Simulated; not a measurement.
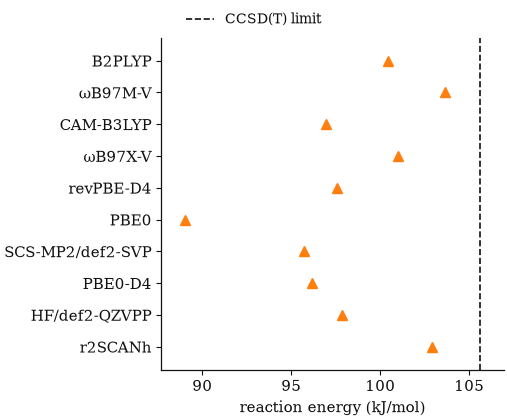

Electronic reaction energy of GeSiH₅OCl (Cl[SiH2][O][GeH3]) + H₂ ([H][H]) → SiH₃Cl ([SiH3]Cl) + GeH₄O ([OH][GeH3]) (SMILES in brackets) at several levels (functionals in def2-TZVPP unless a basis is named), isolated molecules at PBE0-D4 triple-zeta geometries, minima by their frequencies, no zero-point or thermal terms. The line is frozen-core CCSD(T) at the basis limit (MP2 extrapolated from triple and quadruple zeta, plus CCSD(T) less MP2 in a smaller set). B2PLYP holds a correlation term that converges slowly with the basis, so part of the distance to the limit is basis error. No dispersion term is added to B2PLYP, CAM-B3LYP, PBE0 and r2SCANh. The distance of SCS-MP2/def2-SVP to the limit includes basis error.

> What range do the values span, the line included?

From 89.0 kJ/mol (PBE0) to 105.6 kJ/mol (CCSD(T) limit).

> What do zero-point energy and temperature add?

Zero-point change 14.4 kJ/mol; at 298.15 K and 1 bar the CCSD(T) limit plus thermal terms gives an enthalpy of reaction of 115.1 and a free energy of 108.5 kJ/mol (harmonic PBE0-D4 modes, ideal gas).

Caveats: no scalar relativity up to krypton; outer-core shells are correlated without core-valence functions, which makes the correlated values less sure; one conformer of each flexible molecule.
